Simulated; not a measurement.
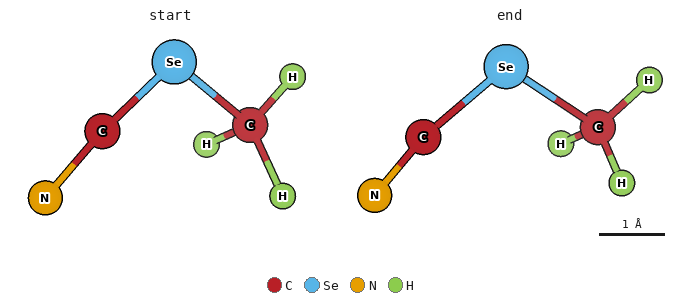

The structure of C2H3NSe (multiplicity 3) before (left) and after (right) a relaxation, at one scale.

Style: ball-and-stick. Shown at a tilt.

The calculation used UKS BLYP/def2-SVPD.

Input file:
```yaml
crystal:
  periodic: [false, false, false]
  atoms:
    - {symbol: C, position_ang: [-0.678280, 0.863219, -0.286717]}
    - {symbol: Se, position_ang: [0.728963, 0.284051, 1.085873]}
    - {symbol: C, position_ang: [1.059650, -1.159786, 0.582554]}
    - {symbol: N, position_ang: [1.356608, -2.380146, 0.018476]}
    - {symbol: H, position_ang: [-0.085954, 0.887017, -1.498647]}
    - {symbol: H, position_ang: [-0.945696, 1.761389, 0.114768]}
    - {symbol: H, position_ang: [-1.607042, 0.075015, -0.267964]}
basis:
  gaussian: {orbitals: def2-SVPD, fitting: {mean_field: def2-universal-jkfit}, point_charges: [{charge: 0.50, position_ang: [4.802, 0.818, 0.996]}]}
magnetization: {spin_polarized: true, initial_magnetization: 2}
hamiltonian: {xc: {name: BLYP}}
accuracy: high
relax: {f_tol: 0.0001, max_steps: 3}
output: {forces: true}
```

Command:
```bash
dft run in.yaml --threads 2 --pin off --events-out ev --progress --plain --max-ram 4352MiB
```

Summarise the run.

The relaxation stopped without meeting its thresholds, so the last structure isn't shown to be converged. The input was poor on purpose: steps. After 2 geometry steps the energy has fallen by 2.657 eV. The largest force component goes from 13 to 1.6 eV/Å. The largest move after the best rigid fit is that of C3, 0.38 Å. Largest moves by element: C 0.38 Å, H 0.29 Å, N 0.25 Å, Se 0.14 Å. Near-neighbour distances that change, for instance: C1–H5 1.349 → 1.060 Å, C1–Se2 2.049 → 2.246 Å, C3–N4 1.377 → 1.191 Å, Se2–C3 1.564 → 1.748 Å. Among the angles between lasting bonds that change: C1–Se2–C3 101.0° → 112.3°, Se2–C1–H6 99.5° → 107.6°, Se2–C3–N4 174.5° → 168.7°. Cost: 21 s on 2 threads of Arm Neoverse V2, with other jobs on the host.
